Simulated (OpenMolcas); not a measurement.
# doublet [BH3]+ at 3 levels

Wanted: a comparison of 3 runs (UHF/3-21G, UB3LYP/3-21G, UPBE/3-21G) of doublet [BH3]+. 

The calculation is run with OpenMolcas 26.06.

1 further run of the same task is left out (set aside as unsound or not needed).

## 1. The system as given

[BH3]+ has 4 atoms, charge +1, and is taken as a doublet. As SMILES of the parent species, `[H]B([H])[H]`. The shape is that of a GFN2-xTB optimisation. That shape belongs to the parent species and isn't relaxed for this state.

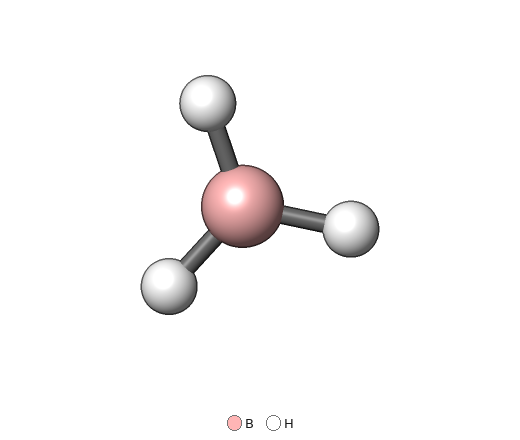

The structure, seen from a chosen angle (boron pink, hydrogen white).

## 2. A single-point energy at UHF/3-21G (run 1)

Input file run.inp:

```
* BH3 Hartree-Fock

&gateway
 baslib = $CurrDir
 basisset
 B.3-21G....
 B1 0.000060 0.000030 -0.001400 angstrom
 End of Basis
 basisset
 H.3-21G....
 H2 1.163870 -0.030320 0.015280 angstrom
 H3 -0.555340 1.023410 -0.018650 angstrom
 H4 -0.608600 -0.993120 0.004770 angstrom
 End of Basis

&seward

&scf
 uhf
 charge = 1
 spin = 2
 thresholds = 1e-10 1e-07 1e-07 1e-05
 prorbitals = 1 1
```

The basis set 3-21G is read from a file made from the Basis Set Exchange's data (not shown).

Run with:

```sh
$ export MOLCAS_MEM=1860
$ pymolcas run.inp > run.log
```

The program printed:

```text
--- Start Module: gateway ---
[...]
--- Stop Module: gateway /rc=_RC_ALL_IS_WELL_ ---
--- Start Module: seward ---
[...]
      Basis functions           15
--- Stop Module: seward /rc=_RC_ALL_IS_WELL_ ---
--- Start Module: scf ---
[...]
       Convergence after  28 Iterations
[...]
::    Total SCF energy                                -25.7680566678
[...]
      Total spin, S                                     0.5057240031
[...]
      Total electronic charge=    7.000000
      Total            charge=    1.000000
[...]
      Dipole Moment (debye):
      Origin of the operator (angstrom)=    0.0000    0.0000   -0.0010
                   X= -6.3665E-01               Y= -1.0371E+00               Z=  2.7809E-03           Total=  1.2169E+00
      Center of Charge (angstrom)
[...]
--- Stop Module: scf /rc=_RC_ALL_IS_WELL_ ---
[...]
```

It took 1.6 s on 1 thread of Arm Neoverse V2, shared host; peak memory 0.37 GiB.

## 3. A single-point energy at UB3LYP/3-21G (run 2)

Input file run.inp:

```
* BH3 Kohn-Sham DFT

&GATEWAY
 BasLib=$CurrDir
 BasisSet
 B.3-21G....
 B1 0.000060 0.000030 -0.001400 angstrom
 End of Basis
 BasisSet
 H.3-21G....
 H2 1.163870 -0.030320 0.015280 angstrom
 H3 -0.555340 1.023410 -0.018650 angstrom
 H4 -0.608600 -0.993120 0.004770 angstrom
 End of Basis

&SEWARD
 GridInput
 Grid=UltraFine
 End of Grid

&SCF
 UHF
 Charge=1
 Spin=2
 KSDFT=B3LYP
 Thresholds=1e-10 1e-07 1e-07 1e-05
 PrOrbitals=1 1
```

The basis set 3-21G is read from a file made from the Basis Set Exchange's data (not shown).

Run with:

```sh
$ export MOLCAS_MEM=1860
$ pymolcas run.inp > run.log
```

The program printed:

```text
--- Start Module: gateway ---
[...]
--- Stop Module: gateway /rc=_RC_ALL_IS_WELL_ ---
--- Start Module: seward ---
[...]
      Basis functions           15
--- Stop Module: seward /rc=_RC_ALL_IS_WELL_ ---
--- Start Module: scf ---
[...]
       Convergence after  22 Iterations
[...]
::    Total KS-DFT energy                             -25.9688627241
[...]
      Total spin, S                                     0.5019610494
[...]
      Total electronic charge=    7.000000
      Total            charge=    1.000000
[...]
      Dipole Moment (debye):
      Origin of the operator (angstrom)=    0.0000    0.0000   -0.0010
                   X= -3.6465E-01               Y= -5.9319E-01               Z=  1.1930E-03           Total=  6.9631E-01
      Center of Charge (angstrom)
[...]
--- Stop Module: scf /rc=_RC_ALL_IS_WELL_ ---
[...]
```

Run time: 7.2 s. Hardware: 1 thread of Arm Neoverse V2, shared host; peak memory 0.37 GiB.

## 4. A single-point energy at UPBE/3-21G (run 3)

Input file run.input:

```
* BH3 Kohn-Sham DFT
&GATEWAY
BASLIB
$CurrDir
BASISSET
B.3-21G....
B1 0.000060 0.000030 -0.001400 angstrom
End of Basis
BASISSET
H.3-21G....
H2 1.163870 -0.030320 0.015280 angstrom
H3 -0.555340 1.023410 -0.018650 angstrom
H4 -0.608600 -0.993120 0.004770 angstrom
End of Basis
&SEWARD
GRIDINPUT
Grid=UltraFine
End of Grid
&SCF
UHF
CHARGE
1
SPIN
2
KSDFT
PBE
THRESHOLDS
1e-10 1e-07 1e-07 1e-05
PRORBITALS
1 1
```

The basis set 3-21G is read from a file made from the Basis Set Exchange's data (not shown).

Run with:

```sh
$ export MOLCAS_MEM=1860
$ pymolcas run.input > run.log
```

The program printed:

```text
--- Start Module: gateway ---
[...]
--- Stop Module: gateway /rc=_RC_ALL_IS_WELL_ ---
--- Start Module: seward ---
[...]
      Basis functions           15
--- Stop Module: seward /rc=_RC_ALL_IS_WELL_ ---
--- Start Module: scf ---
[...]
       Convergence after  39 Iterations
[...]
::    Total KS-DFT energy                             -25.9071993176
[...]
      Total spin, S                                     0.5012752872
[...]
      Total electronic charge=    7.000000
      Total            charge=    1.000000
[...]
      Dipole Moment (debye):
      Origin of the operator (angstrom)=    0.0000    0.0000   -0.0010
                   X=  6.0184E-01               Y= -1.7416E-02               Z=  6.3844E-03           Total=  6.0212E-01
      Center of Charge (angstrom)
[...]
--- Stop Module: scf /rc=_RC_ALL_IS_WELL_ ---
[...]
```

Run time: 9.9 s. Hardware: 1 thread of Arm Neoverse V2, shared host; peak memory 0.37 GiB.

## 5. All runs side by side

```csv
run,level,integration grid,energy (Eh),HOMO energy (eV),LUMO energy (eV),⟨S²⟩,wall time
1,UHF/3-21G,–,-25.768057,-22.36,-11.84,0.761,1.6 s
2,UB3LYP/3-21G,UltraFine,-25.968863,-18.88,-16.92,0.754,7.2 s
3,UPBE/3-21G,UltraFine,-25.907199,-17.71,-17.66,0.753,9.9 s
```

## 6. Summary of results

| quantity | value |
| --- | --- |
| run 3: total energy | -25.90720 Eh |
| run 3: HOMO energy (highest over α and β) | -17.71 eV |
| run 3: LUMO energy (lowest over α and β) | -17.66 eV |
| run 3: ⟨S²⟩ | 0.753 |

**Reading.** Totals of different functionals can't be ranked against each other. All runs together took 19 s, the longest 9.9 s.
